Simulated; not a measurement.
System: KP2, space group P-3m1 (No. 164), 3 atoms in the cell.

```cif
data_structure
_symmetry_space_group_name_H-M 'P-3m1'
_symmetry_Int_Tables_number 164
_cell_length_a 3.8115
_cell_length_b 3.8115
_cell_length_c 5.5209
_cell_angle_alpha 90.000
_cell_angle_beta 90.000
_cell_angle_gamma 120.000
_cell_volume 69.46
loop_
_atom_site_label
_atom_site_type_symbol
_atom_site_symmetry_multiplicity
_atom_site_Wyckoff_symbol
_atom_site_fract_x
_atom_site_fract_y
_atom_site_fract_z
_atom_site_occupancy
K1 K 1 b 0.00000 0.00000 0.50000 1
P1 P 2 d 0.33333 0.66667 0.92868 1
```

Method: DFT PBE+D3(BJ), scalar-relativistic, plane waves, PAW, no spin polarisation, 12×12×8 k mesh, 420 eV cutoff, Gaussian smearing of 0.1 eV.

What will the band structure and density of states look like? The path is Γ–M–K–Γ–A–L–H–A|L–M|H–K.

A metal: 1 band crosses the Fermi level along this path. Bands cross the Fermi level on M–K, K–Γ, Γ–A, A–L, L–H and H–A, and not on Γ–M, L–M and H–K. At M the nearest levels lie 0.84 eV below and 2.45 eV above the Fermi level. The density of states at the Fermi level is about 1.1 per eV and cell (mean within 0.25 eV), or 0.36 per atom.

The structure is an invented one, so it need not be a known or stable phase.

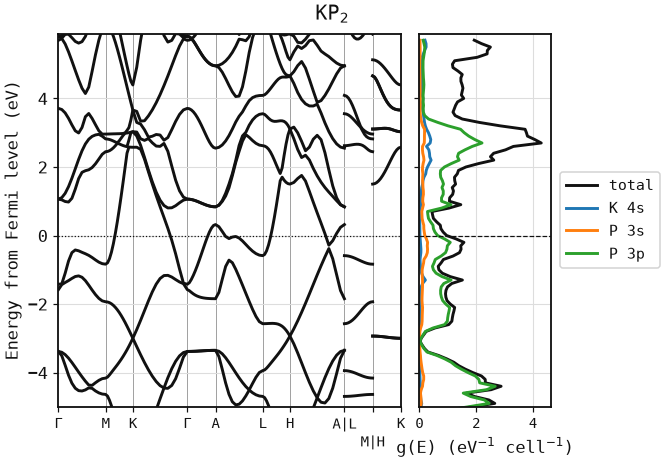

Band structure and density of states. Energies are counted from the Fermi level. The partial curves are projected on Löwdin-orthogonalised atomic shells; they sum to less than the total at higher energies, where shells without a projector contribute.

Cost: the PBE+D3(BJ) single point behind this (3 atoms in its input) took 46 s on one thread of AMD EPYC 7R43 (Zen 3), with a peak memory of 0.48 GiB. The command was `dft run input.yaml --threads 1 --pin off --max-ram 2048MiB --backend cpu --events-out ev --progress --plain --runs-dir out`. The host was shared with other jobs. The program was a development build.
